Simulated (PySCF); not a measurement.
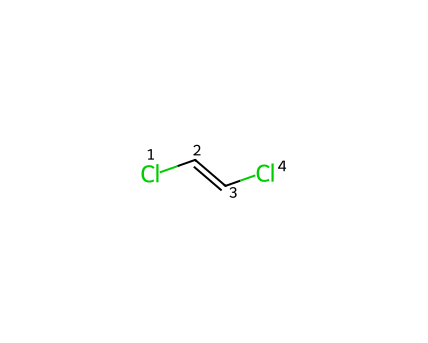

A structural formula, with wedges where it has stereocentres; small numbers name the atoms. The configuration is that of a computed structure (PBE0-D3(BJ)/def2-SVP).

Assign CIP descriptors.

C2=C3: E.

Write the isomeric SMILES.

Cl/C=C/Cl

Time and hardware: the PBE0-D3(BJ)/def2-SVP geometry optimisation behind this (6 atoms in its input) took 11 s of wall time on one thread (processor not recorded).
